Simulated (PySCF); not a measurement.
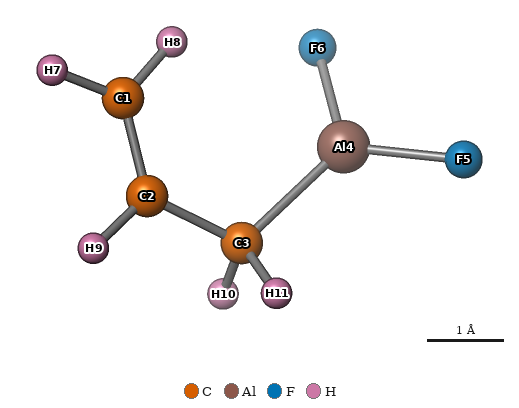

Fig. 1: The input geometry of the first run (ball-and-stick view, seen at a tilt; atoms are numbered from 1 in the order of the input). Sticks mark near contacts. Bond lengths as drawn: Al–C 1.94 Å, Al–F 1.66 Å, C–C 1.34 to 1.50 Å and C–H 1.09 to 1.11 Å.

**C3H5AlF2: one change and its effect**

System: C3H5AlF2.
Method of the first run: GIAO PBE0/6-31G* NMR shielding, non-relativistic, gas phase (PySCF 2.14.0).

The geometry comes from this level: PBE0-D3(BJ)/def2-SVP. Text and figures count atoms from 1; the logs count them from 0 in places.

## Input, the first run
```
{"job": {"kind": "nmr", "xc": "PBE0", "basis": "6-31G*", "pop": true}, "charge": 0, "multiplicity": 1}
C     -1.625646     0.151079     0.605605
C     -0.878985    -0.635375    -0.173248
C      0.606758    -0.532707    -0.368791
Al     1.494940     0.699155     0.838808
F      2.876272     0.264935     1.648264
F      0.942189     2.238693     1.127076
H     -2.705783     0.006599     0.690895
H     -1.197062     0.988728     1.169885
H     -1.382840    -1.436279    -0.731288
H      0.832723    -0.246266    -1.414198
H      1.078972    -1.524316    -0.248632
```

The first line tells a small driver script what to run in PySCF; the rest is the geometry in Å.

Command:
```bash
OMP_NUM_THREADS=1 python <driver script> task.json out
```

Hardware: 1 CPU thread, shared host.

## Output (the first run)
```
coarse grid: 10160 points
cycle   1  E = -558.9782375900  dE =  3.665e-01  |g| = 8.886e-01  |ddm| = 2.892e+00
cycle   2  E = -558.8127105492  dE =  1.655e-01  |g| = 1.361e+00  |ddm| = 1.479e+00
cycle   3  E = -559.1209648437  dE = -3.083e-01  |g| = 9.709e-02  |ddm| = 8.849e-01
cycle   4  E = -559.1231229941  dE = -2.158e-03  |g| = 3.163e-02  |ddm| = 1.149e-01
cycle   5  E = -559.1233653850  dE = -2.424e-04  |g| = 9.701e-03  |ddm| = 3.199e-02
cycle   6  E = -559.1233883146  dE = -2.293e-05  |g| = 2.627e-03  |ddm| = 9.798e-03
cycle   7  E = -559.1233900557  dE = -1.741e-06  |g| = 6.950e-04  |ddm| = 2.607e-03
final grid: 95584 points
cycle   8  E = -559.0951311301  dE = -1.546e-05  |g| = 6.316e-03  |ddm| = 1.523e-02
cycle   9  E = -559.0951266300  dE =  4.500e-06  |g| = 7.793e-03  |ddm| = 1.276e-02
cycle  10  E = -559.0951418916  dE = -1.526e-05  |g| = 9.199e-04  |ddm| = 6.883e-03
cycle  11  E = -559.0951420669  dE = -1.753e-07  |g| = 1.551e-04  |ddm| = 7.573e-04
cycle  12  E = -559.0951420713  dE = -4.403e-09  |g| = 8.379e-05  |ddm| = 1.752e-04
cycle  13  E = -559.0951420729  dE = -1.668e-09  |g| = 1.681e-05  |ddm| = 7.754e-05
cycle  14  E = -559.0951420730  dE = -6.003e-11  |g| = 4.663e-06  |ddm| = 1.650e-05
converged SCF energy = -559.0951420730

GIAO shielding tensors (ppm)
atom      isotropic    diamagn.    paramagn.     s11        s22        s33       span
  0 C       77.596     258.609    -181.014    -24.131    100.538    156.382    180.513
  1 C       65.090     249.650    -184.560    -41.410     66.623    170.057    211.466
  2 C      183.091     247.700     -64.609    169.490    173.892    205.892     36.403
  3 Al     493.596     794.237    -300.642    436.182    474.915    569.690    133.507
  4 F      327.922     466.935    -139.012    239.009    302.888    441.869    202.860
  5 F      322.649     467.624    -144.975    226.711    302.125    439.110    212.399
  6 H       26.906      29.143      -2.237     24.721     25.603     30.393      5.673
  7 H       26.374      32.357      -5.983     24.436     25.398     29.287      4.850
  8 H       25.839      28.452      -2.613     23.388     25.905     28.225      4.837
  9 H       30.513      28.857       1.656     26.657     28.499     36.382      9.725
 10 H       30.773      28.867       1.906     26.521     29.311     36.487      9.965
```

The input of the second run differs as follows (lines with − go, lines with + come):
```diff
-"basis": "6-31G*"
+"basis": "cc-pVDZ"
```

Predict how the results change.

The total energy of the second run is 18.7 kcal/mol lower, which measures the change of settings and not a stability. The HOMO goes from −7.50 to −7.69 eV. The LUMO goes from −0.19 to −0.40 eV. The dipole moment goes from 2.34 to 2.56 D. Of all shieldings, the largest change is that of Al4, by +6.6 ppm. The number of SCF iterations is the same. The basis functions go from 98 to 113.

## Output (the second run)
```
coarse grid: 10160 points
cycle   1  E = -558.9734905580  dE =  4.076e-01  |g| = 8.704e-01  |ddm| = 5.916e+00
cycle   2  E = -558.7918588448  dE =  1.816e-01  |g| = 1.385e+00  |ddm| = 3.416e+00
cycle   3  E = -559.1134436824  dE = -3.216e-01  |g| = 9.613e-02  |ddm| = 1.983e+00
cycle   4  E = -559.1155632994  dE = -2.120e-03  |g| = 3.496e-02  |ddm| = 2.249e-01
cycle   5  E = -559.1158611972  dE = -2.979e-04  |g| = 1.017e-02  |ddm| = 6.552e-02
cycle   6  E = -559.1158859541  dE = -2.476e-05  |g| = 2.953e-03  |ddm| = 1.742e-02
cycle   7  E = -559.1158881608  dE = -2.207e-06  |g| = 6.628e-04  |ddm| = 4.723e-03
final grid: 95584 points
cycle   8  E = -559.1249659827  dE = -2.016e-05  |g| = 6.229e-03  |ddm| = 4.478e-02
cycle   9  E = -559.1249615923  dE =  4.390e-06  |g| = 7.525e-03  |ddm| = 2.418e-02
cycle  10  E = -559.1249765866  dE = -1.499e-05  |g| = 9.351e-04  |ddm| = 1.339e-02
cycle  11  E = -559.1249767687  dE = -1.820e-07  |g| = 1.902e-04  |ddm| = 1.502e-03
cycle  12  E = -559.1249767762  dE = -7.532e-09  |g| = 7.787e-05  |ddm| = 3.346e-04
cycle  13  E = -559.1249767776  dE = -1.380e-09  |g| = 1.827e-05  |ddm| = 1.328e-04
cycle  14  E = -559.1249767776  dE = -7.208e-11  |g| = 4.917e-06  |ddm| = 2.780e-05
converged SCF energy = -559.1249767776

GIAO shielding tensors (ppm)
atom      isotropic    diamagn.    paramagn.     s11        s22        s33       span
  0 C       75.666     256.574    -180.907    -29.956     97.396    159.559    189.514
  1 C       61.713     250.832    -189.119    -48.892     62.428    171.601    220.493
  2 C      184.367     243.655     -59.288    168.919    174.041    210.142     41.222
  3 Al     500.232     798.452    -298.220    450.106    476.459    574.130    124.025
  4 F      326.372     468.184    -141.812    234.883    304.319    439.915    205.032
  5 F      320.725     469.387    -148.662    222.967    305.983    433.225    210.258
  6 H       26.088      29.016      -2.928     23.713     24.899     29.652      5.939
  7 H       25.556      33.070      -7.513     23.433     24.242     28.994      5.561
  8 H       25.187      29.564      -4.377     23.094     24.763     27.704      4.609
  9 H       29.789      28.631       1.158     25.919     27.836     35.612      9.694
 10 H       30.046      28.623       1.423     25.790     28.521     35.827     10.037
```

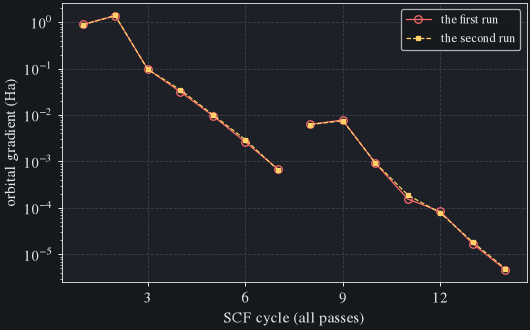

Fig. 2: Convergence of the two runs: orbital gradient against the SCF cycle. A break in a curve parts two SCF passes (coarse and final grid). The first run takes 14 cycles in all, and the second run takes 14.

## The two runs side by side

| quantity | the first run | the second run |
| --- | --- | --- |
| outcome | converged | converged |
| total energy (hartree) | −559.095142 | −559.124977 |
| HOMO (eV) | −7.50 | −7.69 |
| LUMO (eV) | −0.19 | −0.40 |
| dipole moment (D) | 2.34 | 2.56 |
| shielding of C1 (ppm) | 77.6 | 75.7 |
| shielding of C2 (ppm) | 65.1 | 61.7 |
| shielding of C3 (ppm) | 183.1 | 184.4 |
| shielding of Al4 (ppm) | 493.6 | 500.2 |
| shielding of F5 (ppm) | 327.9 | 326.4 |
| shielding of F6 (ppm) | 322.6 | 320.7 |
| shielding of H7 (ppm) | 26.9 | 26.1 |
| SCF iterations | 14 | 14 |
| basis functions | 98 | 113 |
| wall time (shared host) | 8.2 s | 9.8 s |

Hardware used for the timed runs behind this: one thread of Arm Neoverse V1. The machines were shared with other jobs.
